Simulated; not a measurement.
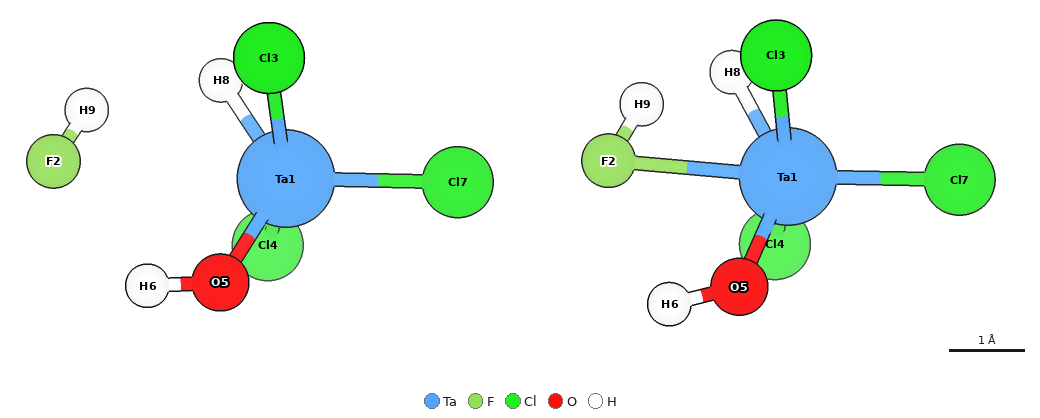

Two geometries of TaH₃OCl₃F, drawn at one scale. One is the start of a relaxation, the other its converged end. A ball-and-stick model, seen from a free direction.

Computed with an electronic-structure code, RKS PBE/def2-SVP. Set-up: no spin polarisation; force threshold 0.03 eV/Å; at most 50 steps.

Which one is relaxed?

Answer. The right one is the relaxed one. The run was meant to prepare an end point of a later path (reaction) calculation, from a guessed geometry; whether the relaxed structure still is that end point isn't judged here. H9 moves most after the best rigid fit: 0.48 Å. By element the largest moves are H 0.48 Å, F 0.47 Å, Cl 0.25 Å, Ta 0.24 Å, O 0.07 Å. Some distances before and after: Ta1–F2 3.123 → 2.414 Å, Ta1–H9 2.883 → 2.272 Å, F2–H9 0.937 → 1.006 Å, Ta1–H8 1.793 → 1.831 Å. New bonds form, among them: Ta1–F2 (3.12 → 2.41 Å). Bond angles that change, for instance: O5–Ta1–H8 123.2° → 135.5°, O5–Ta1–Cl7 116.4° → 109.1°, Ta1–O5–H6 121.3° → 126.9°. Over 9 geometry steps the energy falls by 15.2 kJ/mol. Largest force component: 0.55 eV/Å at the start, 0.016 eV/Å at the end.

Timing: the PBE/def2-SVP relaxation behind this (9 atoms in its input) took 19 s of wall time on 4 threads of AMD EPYC 7R43 (Zen 3), with a peak memory of 0.22 GiB. Launch command: `dft run input.yaml --threads 4 --pin off --max-ram 5120MiB --backend cpu --events-out ev --progress --plain --runs-dir out`. The host was shared, so the time is rough. The program was a development build.
